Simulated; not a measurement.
**Mg: a trial structure relaxed**

The task: take a trial cell of Mg to zero force and stress.

Method: DFT PBE, scalar-relativistic, plane waves, PAW.

**1. The starting structure**

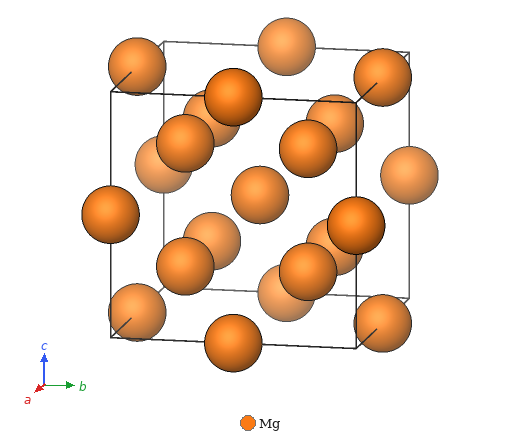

The starting structure, seen slightly off an axis (magnesium orange). The cell drawn here is the conventional one.

As a file:

```cif
data_structure
_symmetry_space_group_name_H-M 'P 1'
_symmetry_Int_Tables_number 1
_cell_length_a 4.6912
_cell_length_b 4.6912
_cell_length_c 4.6912
_cell_angle_alpha 60.000
_cell_angle_beta 60.000
_cell_angle_gamma 60.000
_cell_volume 73.00
loop_
_atom_site_label
_atom_site_type_symbol
_atom_site_fract_x
_atom_site_fract_y
_atom_site_fract_z
_atom_site_occupancy
Mg1 Mg 0.25000 0.25000 0.25000 1
Mg2 Mg 0.75000 0.75000 0.75000 1
Mg3 Mg 0.50000 0.50000 0.50000 1
```

Recipe of the guess: random cell by space group and Wyckoff sites (Fm-3m, No. 225). Its size is a rough estimate.

**2. The guess as it stands, on a coarse mesh**

input.yaml

```yaml
crystal:
  lattice:
    - [0.0, 3.317188, 3.317188]
    - [3.317188, 0.0, 3.317188]
    - [3.317188, 3.317188, 0.0]
  atoms:
    - { symbol: Mg, position: [0.25, 0.25, 0.25] }
    - { symbol: Mg, position: [0.75, 0.75, 0.75] }
    - { symbol: Mg, position: [0.5, 0.5, 0.5] }
basis:
  ecutwfc: 420
kpoints:
  mp_grid: { grid: [4, 4, 4] }
hamiltonian:
  xc: pbe
scf:
  occupations: { method: gaussian, width: 0.1 }
  lower_state_search: "off"
output:
  forces: true
  stress: true
  eigenvalues: true
```

Command:

```console
dft run input.yaml --threads 1 --pin off --max-ram 2560MiB --backend cpu --events-out ev --progress --plain --runs-dir out
```

The program printed, shortened:

```text
Warning: RAYON_NUM_THREADS=1 ignored (pool sized by the plan → 1); use --threads N
[...]
Pseudopotentials: kind: paw
Pseudopotential: Mg, paw, valence charge 10, recommended cutoff 420 eV (normal), Mg.paw
Functional definition: PBE
[...]
Crystal: 3 atoms, lattice volume = 73.003 Å³
Basis set: ecut = 420 eV, 1411 PW (Γ), exchange–correlation on 64×64×64 points (8 copies of the dense FFT grid, shifted against one another)
Bands: 19, of which v1, the nominal top of the filled ones, is band 15 counted from 1 (14 counted from 0)
Symmetry: 48 space group operations
Space group: Fm-3m (ITA 225), of the structure as read, at distance tolerance 4.2e-5 Å
k-points: 8 of 64
[...]
SCF iter   1: F=—  HF=-5770.362104 eV  |F-HF|=—  |Δ(HF+E_count)|=         —  Δρ=7.66e-4  dr2=6.01e-4  ethr=1.77e-3  ⟨swp⟩=5.1  Hψ=674  notcnv=0
[...]
SCF iter   6: F=-5770.361256 eV  HF=-5770.361256 eV  |F-HF|=7.64e-11  |Δ(HF+E_count)|=  5.73e-11  Δρ=3.24e-7  dr2=9.68e-11  ethr=3.11e-12  ⟨swp⟩=2.1  Hψ=476  notcnv=0
[...]
SCF converged after 6 iterations
Free energy (F): -5770.361256 eV
[...]
E sigma→0 (E₀):  -5770.349563 eV
Entropy (-TS):   -0.023387 eV (-7.796 meV/atom)
Fermi energy:    5.139596 eV
[...]
--- Forces (eV/Å), atoms counted from 1 ---
  atom   1  Mg    -0.00000000     0.00000000    -0.00000000
  atom   2  Mg    -0.00000000     0.00000000    -0.00000000
  atom   3  Mg     0.00000000    -0.00000000    -0.00000000
[...]
--- Stress (GPa, compression-positive) ---
        4.894112       0.000000       0.000000
        0.000000       4.894112      -0.000000
        0.000000       0.000000       4.894112
  P = ⅓ Tr σ = 4.8941 GPa (48.941 kbar)
--- Band table (eV; the first three rows and the last of 8) ---
  k-point 0: bands = ["-70.9863", "-70.9846", "-70.7184", "-37.7445", "-37.7445", "-37.7445", "-37.7371", "-37.7371", "-37.7371", "-37.4712", "-37.4712", "-37.4712", "-1.6408", "7.3625", "7.3625", "7.3625", "7.6918", "7.6918", "7.6918"]
[...]
```

Run time: 0.66 s. Hardware: 1 thread of Arm Neoverse V2, shared host; peak memory 0.27 GiB.

Read-out: pressure 4.9 GPa, largest force 0.00 eV/Å, gap on this mesh none (metal). A guess like this is first relaxed loosely on the coarse mesh.

**3. A loose first relaxation**

input.yaml, as its differences from that of step 2:

```diff
@@ -22 +22,6 @@
   eigenvalues: true
+relax:
+  adjacent_minimum: "off"
+  f_tol: 0.04
+  max_steps: 70
+  cell: { stress_tol: 0.4 }
```

Command:

```console
dft run input.yaml --threads 1 --pin off --max-ram 2560MiB --backend cpu --events-out ev --progress --plain --runs-dir out
```

The program printed:

```text
Warning: RAYON_NUM_THREADS=1 ignored (pool sized by the plan → 1); use --threads N
Engine: dft, aarch64-unknown-linux-gnu
[... 3 set-up lines as earlier in the session ...]
  parameter kappa = 0.804
  parameter beta = 0.06672455060314922
  exchange = pbe_x(kappa = kappa, mu = beta*pi^2/3)
  correlation = pbe_c(beta = beta)
Crystal: 3 atoms, lattice volume = 73.003 Å³
Basis set: ecut = 420 eV, 1411 PW (Γ), exchange–correlation on 64×64×64 points (8 copies of the dense FFT grid, shifted against one another)
Bands: 19, of which v1, the nominal top of the filled ones, is band 15 counted from 1 (14 counted from 0)
[... 2 set-up lines as earlier in the session ...]
k-points: 8 of 64
Non-local potential: Mg, projectors of the file, l = 0: 3, l = 1: 2, l = 2: 1
PAW form: soft (Blöchl's): semilocal exchange-correlation on the pseudo side does not see the compensation charge
PAW one-centre angular grid: Mg, 110 points (default); XC on 64 Gauss nodes
Initial density: superposition of atomic densities (neutral atoms: chi_scale 0, normalization atom), corrected by the library's trained network
Initial wavefunctions: pseudopotential atomic-orbital guess
Functional: x = pbe(κ = 0.804, μ = 0.2195149727645171), c = pbe(β = 0.06672455060314922)
SCF iter   1: F=—  HF=-5770.362104 eV  |F-HF|=—  |Δ(HF+E_count)|=         —  Δρ=7.66e-4  dr2=6.01e-4  ethr=1.77e-3  ⟨swp⟩=5.1  Hψ=674  notcnv=0
preconditioner: auto → none  [insulator: Δε(μ)=0.193 eV  Ē_g=5.349 eV  σ=0.100 eV  W_gap=0.61  n_scr=14 (ndim 8)  ℏωp=10.6 eV  f_vac=0.004  D(μ)=4.67/eV (n_scr^D=58)  ε∞_Penn≈5.0]
SCF iter   2: F=—  HF=-5770.361231 eV  |F-HF|=—  |Δ(HF+E_count)|=   8.73e-4  Δρ=3.01e-4  dr2=5.23e-5  ethr=2.00e-6  ⟨swp⟩=2.5  Hψ=320  notcnv=0
SCF iter   3: F=—  HF=-5770.361252 eV  |F-HF|=—  |Δ(HF+E_count)|=   2.09e-5  Δρ=9.48e-5  dr2=4.49e-6  ethr=1.74e-7  ⟨swp⟩=2.0  Hψ=241  notcnv=0
SCF iter   4: F=—  HF=-5770.361256 eV  |F-HF|=—  |Δ(HF+E_count)|=   3.48e-6  Δρ=2.27e-5  dr2=2.14e-7  ethr=1.50e-8  ⟨swp⟩=2.0  Hψ=170  notcnv=0
iter 5 did not close the SCF: its close was put off for the readings that it lacked (scf_convergence_deferred on its scf_iter line)
SCF iter   5: F=-5770.361256 eV  HF=-5770.361256 eV  |F-HF|=3.16e-10  |Δ(HF+E_count)|=   2.62e-7  Δρ=1.32e-6  dr2=9.32e-10  ethr=7.14e-10  ⟨swp⟩=2.0  Hψ=266  notcnv=0
SCF iter   6: F=-5770.361256 eV  HF=-5770.361256 eV  |F-HF|=7.64e-11  |Δ(HF+E_count)|=  5.73e-11  Δρ=3.24e-7  dr2=9.68e-11  ethr=3.11e-12  ⟨swp⟩=2.1  Hψ=476  notcnv=0
SCF 1 converged in 6 iterations: F = -5770.361256 eV  dr2 = 9.68e-11
relax step   1: F+E_penalty+E_count = -5770.36125589 eV  Δ(F+E_penalty+E_count) = +0.000e0 eV  max|allowed force component| = 3.084e-18 eV/Å  Δτ_max = 0.0000 Å  P = +4.894 GPa  Ω = 73.003 Å³  (6 SCF iters, dr2 threshold 1.00e-7 eV, accepted)
Crystal: 3 atoms, lattice volume = 82.287 Å³
Basis set: ecut = 420 eV, 1639 PW (Γ), exchange–correlation on 64×64×64 points (8 copies of the dense FFT grid, shifted against one another)
Initial density: handed on by an earlier stage of this run
Initial wavefunctions: those handed on with the density
iter 1 solved again at ethr=2.91e-6 eV; its pass at ethr=3.10e-3 eV (dr2=8.72e-4 eV) is discarded
SCF iter   1: F=—  HF=-5770.517197 eV  |F-HF|=—  |Δ(HF+E_count)|=         —  Δρ=8.63e-4  dr2=9.25e-4  ethr=2.91e-6  ⟨swp⟩=2.1  Hψ=969  notcnv=0
preconditioner: auto → LDOS  [metal: Δε(μ)=0.097 eV  Ē_g=5.009 eV  σ=0.100 eV  W_gap=0.44  n_scr=14 (ndim 8)  ℏωp=10.0 eV  f_vac=0.013  D(μ)=4.81/eV (n_scr^D=58)  β→1.0]
SCF iter   2: F=—  HF=-5770.515694 eV  |F-HF|=—  |Δ(HF+E_count)|=   1.50e-3  Δρ=4.04e-4  dr2=2.08e-4  ethr=2.91e-6  ⟨swp⟩=2.0  Hψ=270  notcnv=0
SCF iter   3: F=—  HF=-5770.515726 eV  |F-HF|=—  |Δ(HF+E_count)|=   3.14e-5  Δρ=2.26e-4  dr2=7.58e-5  ethr=6.94e-7  ⟨swp⟩=2.1  Hψ=230  notcnv=0
SCF iter   4: F=—  HF=-5770.515724 eV  |F-HF|=—  |Δ(HF+E_count)|=   1.62e-6  Δρ=1.21e-4  dr2=1.42e-5  ethr=2.53e-7  ⟨swp⟩=3.0  Hψ=267  notcnv=0
SCF iter   5: F=—  HF=-5770.515719 eV  |F-HF|=—  |Δ(HF+E_count)|=   5.06e-6  Δρ=5.11e-5  dr2=2.78e-6  ethr=4.72e-8  ⟨swp⟩=2.0  Hψ=245  notcnv=0
SCF iter   6: F=-5770.515720 eV  HF=-5770.515720 eV  |F-HF|=3.77e-8  |Δ(HF+E_count)|=   7.02e-7  Δρ=7.63e-6  dr2=5.73e-8  ethr=1.00e-9  ⟨swp⟩=3.1  Hψ=530  notcnv=0
SCF 2 converged in 6 iterations: F = -5770.515720 eV  dr2 = 5.73e-8
relax step   2: F+E_penalty+E_count = -5770.51571985 eV  Δ(F+E_penalty+E_count) = -1.545e-1 eV  max|allowed force component| = 7.401e-17 eV/Å  Δτ_max = 0.0000 Å  P = +0.781 GPa  Ω = 82.287 Å³  energy of the carried Pulay correction = -1.759e-4 eV  (6 SCF iters, dr2 threshold 3.00e-7 eV, accepted)
Crystal: 3 atoms, lattice volume = 84.320 Å³
iter 1 solved again at ethr=4.66e-8 eV; its pass at ethr=3.10e-3 eV (dr2=1.40e-5 eV) is discarded
SCF iter   1: F=—  HF=-5770.521443 eV  |F-HF|=—  |Δ(HF+E_count)|=         —  Δρ=1.24e-4  dr2=1.52e-5  ethr=4.66e-8  ⟨swp⟩=2.0  Hψ=983  notcnv=0
preconditioner: auto → LDOS  [metal: Δε(μ)=0.071 eV  Ē_g=4.939 eV  σ=0.100 eV  W_gap=0.35  n_scr=14 (ndim 8)  ℏωp=9.9 eV  f_vac=0.012  D(μ)=5.02/eV (n_scr^D=58)  β→1.0]
SCF iter   2: F=—  HF=-5770.521394 eV  |F-HF|=—  |Δ(HF+E_count)|=   4.94e-5  Δρ=5.36e-5  dr2=2.01e-6  ethr=4.66e-8  ⟨swp⟩=2.0  Hψ=271  notcnv=0
SCF iter   3: F=—  HF=-5770.521395 eV  |F-HF|=—  |Δ(HF+E_count)|=   1.26e-6  Δρ=2.76e-5  dr2=4.65e-7  ethr=1.00e-9  ⟨swp⟩=5.2  Hψ=665  notcnv=0
SCF iter   4: F=-5770.521395 eV  HF=-5770.521396 eV  |F-HF|=1.59e-8  |Δ(HF+E_count)|=   3.69e-7  Δρ=1.30e-5  dr2=1.15e-7  ethr=1.00e-9  ⟨swp⟩=5.0  Hψ=591  notcnv=0
SCF 3 converged in 4 iterations: F = -5770.521395 eV  dr2 = 1.15e-7
relax step   3: F+E_penalty+E_count = -5770.52139550 eV  Δ(F+E_penalty+E_count) = -5.676e-3 eV  max|allowed force component| = 4.664e-17 eV/Å  Δτ_max = 0.0000 Å  P = +0.133 GPa  Ω = 84.320 Å³  energy of the carried Pulay correction = -2.117e-4 eV  (4 SCF iters, dr2 threshold 3.00e-7 eV, accepted)
Basis set: ecut = 420 eV, 1639 PW (Γ), exchange–correlation on 72×72×72 points (8 copies of the dense FFT grid, shifted against one another)
Initial wavefunctions: pseudopotential atomic-orbital guess (no wavefunctions were taken with the density)
iter 1 solved again at ethr=1.46e-8 eV; its pass at ethr=3.10e-3 eV (dr2=4.37e-6 eV) is discarded
SCF iter   1: F=—  HF=-5770.521670 eV  |F-HF|=—  |Δ(HF+E_count)|=         —  Δρ=9.30e-5  dr2=2.65e-7  ethr=1.46e-8  ⟨swp⟩=3.4  Hψ=1129  notcnv=0
SCF iter   2: F=—  HF=-5770.521744 eV  |F-HF|=—  |Δ(HF+E_count)|=   7.48e-5  Δρ=9.20e-6  dr2=5.00e-8  ethr=8.82e-10  ⟨swp⟩=2.0  Hψ=273  notcnv=0
SCF iter   3: F=—  HF=-5770.521744 eV  |F-HF|=—  |Δ(HF+E_count)|=   5.99e-8  Δρ=3.24e-6  dr2=1.03e-8  ethr=1.67e-10  ⟨swp⟩=2.0  Hψ=269  notcnv=0
SCF iter   4: F=-5770.521744 eV  HF=-5770.521744 eV  |F-HF|=2.62e-9  |Δ(HF+E_count)|=   2.99e-8  Δρ=1.12e-6  dr2=1.75e-9  ethr=6.40e-12  ⟨swp⟩=2.1  Hψ=487  notcnv=0
SCF 4 converged in 4 iterations: F = -5770.521744 eV  dr2 = 1.75e-9
relax step   4: F+E_penalty+E_count = -5770.52174438 eV  Δ(F+E_penalty+E_count) = -3.489e-4 eV  max|allowed force component| = 4.934e-17 eV/Å  Δτ_max = 0.0000 Å  P = +0.142 GPa  Ω = 84.320 Å³  stress off target by 1.42e-1 GPa  SCF on the basis re-selected at this cell (its energy is not comparable with the rows above)  (4 SCF iters)
basis re-selected at this cell: Δ(F+E_penalty+E_count) = -3.489e-4 eV, ΔP = +0.009 GPa vs the last step (what re-selecting the basis moved, of the pressure what is left beyond the Pulay correction that the steps carried, after the strain that the cell walked since its last selection, with what the two solves' SCF thresholds leave and, on support functions, any second-order correction that the steps lacked; it is no measure of the basis error at this ecutwfc). The dense FFT grid was sized anew with the basis: this SCF ran on 36×36×36 points, the steps before it on 32×32×32, so part of this shift can come from that change (see relax.cell in the input reference). This SCF's stress stands 1.42e-1 GPa from its target on what of the cell is left free (relax.cell.stress_tol is 4.00e-1 GPa) and its largest allowed force component is 4.93e-17 eV/Å (relax.f_tol is 4.00e-2 eV/Å): within both
SCF converged after 4 iterations
Free energy (F): -5770.521744 eV
Harris-Foulkes:  -5770.521744 eV  (|F-HF|=2.62e-9)
Internal energy: -5770.496634 eV  (E = F + TS)
E sigma→0 (E₀):  -5770.509189 eV
Entropy (-TS):   -0.025111 eV (-8.370 meV/atom)
Fermi energy:    4.108411 eV
--- Per-component energies (eV) ---
  E_band       = -1123.181992
  E_kinetic    = 222.832223
  E_local      = -5238.821818  (includes V_loc(G=0)·N_el)
  E_nonlocal   = 287.782790
  E_hartree    = 1899.294930
  E_xc         = -83.779033
  E_vxc        = -108.034496  (∫ρ·V_xc dr)
  E_paw        = -877.916621  (= ΣΔE_a)
  E_vpaw       = -85.531867  (= ΣTr[D̂ρ^β])
  E_aug_tail   = -0.000009  (compensation charges beyond the density's cutoff)
  E_ewald      = -1979.889094
  E_smearing   = -0.025111  (= −TS)
  E_closure    = 0.000000  (closes the sum)
  Σ components = -5770.521744   (vs F -5770.521744, Δ=0.00e0)
--- Forces (eV/Å), atoms counted from 1 ---
  atom   1  Mg     0.00000000     0.00000000    -0.00000000
  atom   2  Mg    -0.00000000    -0.00000000     0.00000000
  atom   3  Mg     0.00000000    -0.00000000     0.00000000
  max |Σ_I F_I| component: 4.63e-17 eV/Å
--- Stress (GPa, compression-positive) ---
        0.141580       0.000000       0.000000
        0.000000       0.141580      -0.000000
        0.000000      -0.000000       0.141580
  P = ⅓ Tr σ = 0.1416 GPa (1.416 kbar)
--- Band table (eV; the first three rows and the last of 8) ---
  k-point 0: bands = ["-72.2169", "-72.2161", "-71.9065", "-38.9741", "-38.9741", "-38.9741", "-38.9697", "-38.9697", "-38.9697", "-38.6604", "-38.6604", "-38.6604", "-2.1359", "6.1367", "6.1367", "6.1367", "6.4789", "6.4789", "6.4789"]
  k-point 1: bands = ["-72.2168", "-72.2162", "-71.9065", "-38.9737", "-38.9735", "-38.9735", "-38.9703", "-38.9703", "-38.9700", "-38.6605", "-38.6603", "-38.6603", "-1.5688", "2.9542", "5.3968", "5.3968", "6.6015", "6.9702", "6.9702"]
  k-point 2: bands = ["-72.2165", "-72.2165", "-71.9066", "-38.9723", "-38.9723", "-38.9720", "-38.9717", "-38.9716", "-38.9716", "-38.6606", "-38.6602", "-38.6602", "-0.1927", "0.5300", "5.2265", "5.2265", "6.2848", "6.2848", "6.3914"]
  k-point 7: bands = ["-72.2165", "-72.2165", "-71.9066", "-38.9756", "-38.9749", "-38.9721", "-38.9721", "-38.9685", "-38.9685", "-38.6605", "-38.6605", "-38.6601", "1.1578", "1.5042", "1.5042", "2.6117", "7.2978", "7.2978", "7.9354"]
--- Relaxed structure (3 steps of the walk, 3 accepted, 1 SCFs on fresh bases) ---
  F+E_penalty+E_count = -5770.52174438 eV   max|allowed force component| = 4.934e-17 eV/Å   (the final SCF, on the basis selected at the relaxed cell)
  cell:  # Å, volume = 84.3201 Å³
    - [-6.050754289063513e-34, 3.480435788153416, 3.480435788153416]
    - [3.480435788153416, 1.2738430082238976e-35, 3.480435788153416]
    - [3.480435788153416, 3.480435788153416, -6.178138589885903e-34]
  atoms:
    - { symbol: Mg, position: [0.25, 0.25, 0.25] }
    - { symbol: Mg, position: [0.75, 0.75, 0.75] }
    - { symbol: Mg, position: [0.5, 0.5, 0.5] }
```

Wall time 3 s (1 thread of Arm Neoverse V2, shared host); peak memory 0.29 GiB.

The steps of the relaxation:

| step | E - E(step 1) (eV/cell) | largest force component (eV/Å) | pressure (GPa) | volume (Å³) |
| --- | --- | --- | --- | --- |
| 1 | 0.0000 | 0.0000 | 4.89 | 73.00 |
| 2 | -0.1545 | 0.0000 | 0.78 | 82.29 |
| 3 | -0.1601 | 0.0000 | 0.13 | 84.32 |
| 4 | -0.1605 | 0.0000 | 0.14 | 84.32 |

Step 1 is the start. Step 4 repeats the geometry before it on a plane-wave basis chosen anew for that cell, so its energy need not be comparable with the rows above.

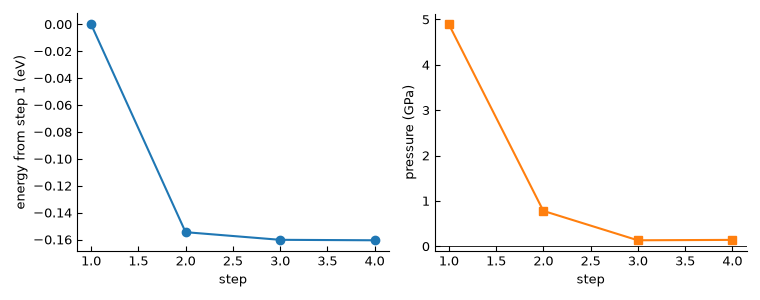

Energy and pressure along the relaxation.

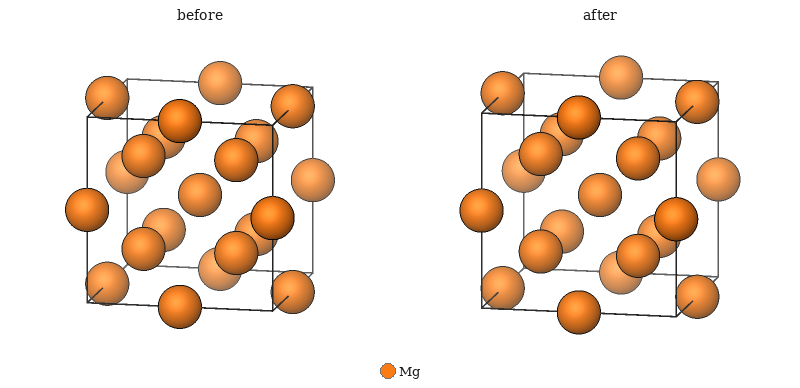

The structure before (left) and after (right) the relaxation, drawn at the same scale.

Lengths and angles in the start's conventional setting:

|  | before | after | change |
| --- | --- | --- | --- |
| a (Å) | 6.634 | 6.961 | +4.9 % |
| b (Å) | 6.634 | 6.961 | +4.9 % |
| c (Å) | 6.634 | 6.961 | +4.9 % |
| volume (Å³/atom) | 24.33 | 28.11 | +15.5 % |
| shortest distance (Å) | 2.873 | 3.014 | +4.9 % |
| space group (0.01 Å) | Fm-3m | Fm-3m | same |

The run keeps the 48 symmetry operations of the start, so it could not have lowered the symmetry.

**4. Relaxation on the finer mesh**

The end of the coarse run is made exact in the group found at a tolerance of 0.06 Å and reduced to its primitive cell.

input.yaml

```yaml
crystal:
  lattice:
    - [0.0, 3.4804357882, 3.4804357882]
    - [3.4804357882, 0.0, 3.4804357882]
    - [3.4804357882, 3.4804357882, 0.0]
  atoms:
    - { symbol: Mg, position: [0.25, 0.25, 0.25] }
    - { symbol: Mg, position: [0.75, 0.75, 0.75] }
    - { symbol: Mg, position: [0.5, 0.5, 0.5] }
basis:
  ecutwfc: 420
kpoints:
  mp_grid: { grid: [12, 12, 12] }
hamiltonian:
  xc: pbe
scf:
  occupations: { method: gaussian, width: 0.1 }
output:
  forces: true
  stress: true
  eigenvalues: true
relax:
  adjacent_minimum: "off"
  f_tol: 0.01
  max_steps: 80
  cell: { stress_tol: 0.05 }
```

Command:

```console
dft run input.yaml --threads 1 --pin off --max-ram 2560MiB --backend cpu --events-out ev --progress --plain --runs-dir out
```

The program printed, shortened:

```text
Warning: RAYON_NUM_THREADS=1 ignored (pool sized by the plan → 1); use --threads N
[...]
[... 3 set-up lines as earlier in the session ...]
[...]
Crystal: 3 atoms, lattice volume = 84.320 Å³
Basis set: ecut = 420 eV, 1639 PW (Γ), exchange–correlation on 72×72×72 points (8 copies of the dense FFT grid, shifted against one another)
Bands: 19, of which v1, the nominal top of the filled ones, is band 15 counted from 1 (14 counted from 0)
[... 1 set-up line as earlier in the session ...]
Space group: Fm-3m (ITA 225), of the structure as read, at distance tolerance 4.4e-5 Å
k-points: 72 of 1728
[...]
SCF iter   1: F=—  HF=-5770.536044 eV  |F-HF|=—  |Δ(HF+E_count)|=         —  Δρ=5.32e-4  dr2=3.04e-4  ethr=1.77e-3  ⟨swp⟩=5.3  Hψ=6198  notcnv=0
[...]
  atom   3  Mg     0.00000000    -0.00000000    -0.00000000
[...]
--- Stress (GPa, compression-positive) ---
        0.047488      -0.000000      -0.000000
        0.000000       0.047488      -0.000000
       -0.000000      -0.000000       0.047488
  P = ⅓ Tr σ = 0.0475 GPa (0.475 kbar)
--- Band table (eV; the first three rows and the last of 72) ---
  k-point 0: bands = ["-72.2341", "-72.2333", "-71.9168", "-38.9913", "-38.9913", "-38.9913", "-38.9869", "-38.9869", "-38.9869", "-38.6709", "-38.6709", "-38.6709", "-2.1408", "6.1323", "6.1323", "6.1323", "6.4734", "6.4734", "6.4734"]
[...]
--- Relaxed structure (1 steps of the walk, 1 accepted, 1 SCFs on fresh bases) ---
  F+E_penalty+E_count = -5770.53563511 eV   max|allowed force component| = 1.523e-17 eV/Å   (the final SCF, on the basis selected at the relaxed cell)
  cell:  # Å, volume = 84.3201 Å³
    - [0.0, 3.4804357882, 3.4804357882]
    - [3.4804357882, 0.0, 3.4804357882]
    - [3.4804357882, 3.4804357882, 0.0]
  atoms:
    - { symbol: Mg, position: [0.25, 0.25, 0.25] }
    - { symbol: Mg, position: [0.75, 0.75, 0.75] }
    - { symbol: Mg, position: [0.5, 0.5, 0.5] }
```

It took 11 s on 1 thread of Arm Neoverse V2, shared host; peak memory 0.38 GiB.

Step by step:

```
step  E - E(step 1) (eV/cell)  largest force component (eV/Å)  pressure (GPa)  volume (Å³)
   1                   0.0000                          0.0000            0.05        84.32
   2                   0.0000                          0.0000            0.05        84.32
```

Step 1 is the start. Step 2 repeats the geometry before it on a plane-wave basis chosen anew for that cell, so its energy need not be comparable with the rows above.

Lengths and angles in the start's conventional setting:

|  | before | after | change |
| --- | --- | --- | --- |
| a (Å) | 6.961 | 6.961 | 0.0 % |
| b (Å) | 6.961 | 6.961 | 0.0 % |
| c (Å) | 6.961 | 6.961 | 0.0 % |
| volume (Å³/atom) | 28.11 | 28.11 | 0.0 % |
| shortest distance (Å) | 3.014 | 3.014 | 0.0 % |
| space group (0.01 Å) | Fm-3m | Fm-3m | same |

The run keeps the 48 symmetry operations of the start, so it could not have lowered the symmetry.

**5. Outcome**

| quantity | value |
| --- | --- |
| symmetry at the end (tolerance 0.05 Å) | space group Fm-3m (No. 225) |
| conventional cell | a = 6.961 Å, b = 6.961 Å, c = 6.961 Å, α = 90.00°, β = 90.00°, γ = 90.00° |
| volume | 28.11 Å³/atom |
| energy over the standard state | +0.29 eV/atom |
| gap on the mesh | none (metal) |

In words: The space group Fm-3m (No. 225) is kept, and the volume per atom grows by 15.5 % from the first guess. It lies above the element's standard state, so it is metastable at best. No finished test with a distortion of lower symmetry is shown, so the end may be a saddle point.
